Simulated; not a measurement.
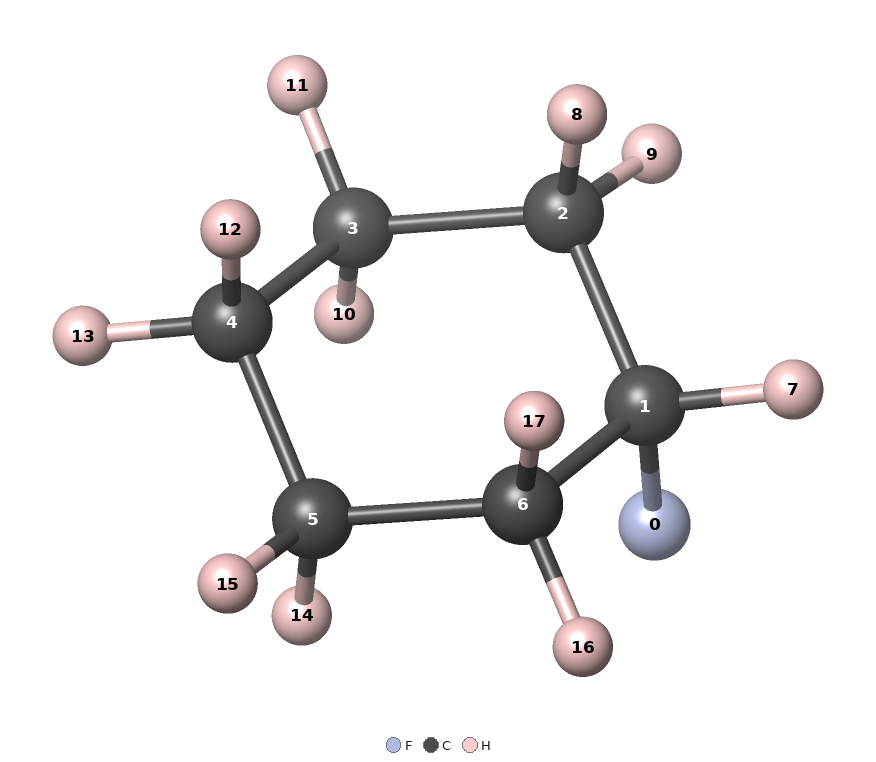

Starting geometry of the run. Atoms are numbered from 0, in the order of the input.

The calculation was set up as follows.

```yaml
crystal:
  periodic: [false, false, false]
  atoms:
    - {symbol: F, position_ang: [-2.175798, 0.166510, -0.408501]}
    - {symbol: C, position_ang: [-1.294309, 0.027159, 0.668867]}
    - {symbol: C, position_ang: [-0.535182, -1.272326, 0.502187]}
    - {symbol: C, position_ang: [0.406082, -1.231545, -0.694358]}
    - {symbol: C, position_ang: [1.343712, -0.034166, -0.618644]}
    - {symbol: C, position_ang: [0.560236, 1.265864, -0.497461]}
    - {symbol: C, position_ang: [-0.380472, 1.234083, 0.699793]}
    - {symbol: H, position_ang: [-1.918928, -0.005174, 1.567999]}
    - {symbol: H, position_ang: [0.036398, -1.444344, 1.422060]}
    - {symbol: H, position_ang: [-1.250212, -2.094663, 0.412970]}
    - {symbol: H, position_ang: [-0.186673, -1.170193, -1.613095]}
    - {symbol: H, position_ang: [0.975744, -2.163359, -0.749935]}
    - {symbol: H, position_ang: [2.003910, -0.143541, 0.251770]}
    - {symbol: H, position_ang: [1.991929, -0.004758, -1.499157]}
    - {symbol: H, position_ang: [-0.026693, 1.421609, -1.408757]}
    - {symbol: H, position_ang: [1.240027, 2.118229, -0.412374]}
    - {symbol: H, position_ang: [-0.988738, 2.141418, 0.746945]}
    - {symbol: H, position_ang: [0.198956, 1.189218, 1.629691]}
basis:
  gaussian: {orbitals: def2-SVP}
hamiltonian: {xc: {name: BLYP}, dispersion: d3bj}
md: {timestep: 2 fs, n_steps: 30, ensemble: nvt_langevin, temperature: 700, initial_velocities: maxwell_boltzmann, friction: 0.01, seed: 268}
```

Command:

```sh
dft run in.yaml --threads 2 --pin off --events-out ev --progress --plain --max-ram 32768MiB --backend cpu
```

What the program printed (its end):

```
mean field -9106.40494551 eV, -334.6542092045 hartree, gradient 1.6e-5 eV, S^2 0.000000; 0 other end points of the search recorded, 0 dependent functions left out
the calculation of the forces begins
reference -9106.40527373 eV, -334.6542212666 hartree; 28, 28 occupied and 125, 125 virtual orbitals, 1734 factors
1734 factors; their error is unknown
mean field -9106.40494551 eV, -334.6542092045 hartree, gradient 1.7e-5 eV, S^2 0.000000; 1 other end points of the search recorded, 0 dependent functions left out
the calculation of the forces begins
reference -9106.40527373 eV, -334.6542212666 hartree; 28, 28 occupied and 125, 125 virtual orbitals, 1734 factors
md step    30: t =    60.00 fs  T =   435.9 K  F+E_penalty+E_count = -9107.26277918 eV  E_kin = 1.014204 eV  (51 SCF iters, 5 dispersion substeps)
Total energy: -9107.26310740 eV, -334.6857460723 hartree
Atom 0 at    -2.324280    -0.016860    -0.097065 Å, force     1.794105    -0.600184     0.381468 eV/Å
Atom 1 at    -1.130695    -0.177960     0.767567 Å, force    -1.518834     0.539541     1.780726 eV/Å
Atom 2 at    -0.281604    -1.473140     0.574430 Å, force     0.741460     0.344878     1.325866 eV/Å
Atom 3 at     0.681745    -1.306337    -0.650614 Å, force     0.719098    -1.483440     0.306689 eV/Å
Atom 4 at     1.579291    -0.035199    -0.604005 Å, force     1.224149     0.120957     1.273773 eV/Å
Atom 5 at     0.610404     1.184950    -0.559140 Å, force     1.543086     1.942737     0.115570 eV/Å
Atom 6 at    -0.291421     1.161530     0.692171 Å, force     1.110477    -2.287611     1.455011 eV/Å
Atom 7 at    -1.616483    -0.297101     1.811841 Å, force     0.537719     0.418160    -1.049577 eV/Å
Atom 8 at     0.421697    -1.520617     1.581158 Å, force    -1.430281     0.150203    -2.014455 eV/Å
Atom 9 at    -0.939915    -2.432362     0.669911 Å, force     0.911682     1.311677    -0.655490 eV/Å
Atom 10 at     0.145380    -1.111646    -1.587708 Å, force    -0.698005    -0.606857    -0.266403 eV/Å
Atom 11 at     1.279111    -2.291057    -0.775476 Å, force    -0.503382     1.248016     0.015326 eV/Å
Atom 12 at     2.226209     0.013738     0.425921 Å, force    -0.814867    -0.302723    -2.258281 eV/Å
Atom 13 at     2.229375    -0.053589    -1.590723 Å, force    -0.701092     0.266592     1.838510 eV/Å
Atom 14 at     0.075355     1.147178    -1.535696 Å, force    -0.505799     0.271197     0.413642 eV/Å
Atom 15 at     1.152964     2.249784    -0.530265 Å, force    -0.566963    -1.938587    -0.280945 eV/Å
Atom 16 at    -0.909302     2.013946     0.796445 Å, force    -1.452836     1.256378    -0.415145 eV/Å
Atom 17 at     0.292315     1.281444     1.734370 Å, force    -0.389719    -0.650935    -1.966285 eV/Å
Dipole moment:     0.319571    -0.030928     0.150147 e Å
```

The calculation finished and met its thresholds.

Run time: the calculation behind this (18 atoms in its input) took 92 s (wall time) on 2 threads of AMD EPYC 7R13. The host was shared, so the time is rough. The program was a development build.
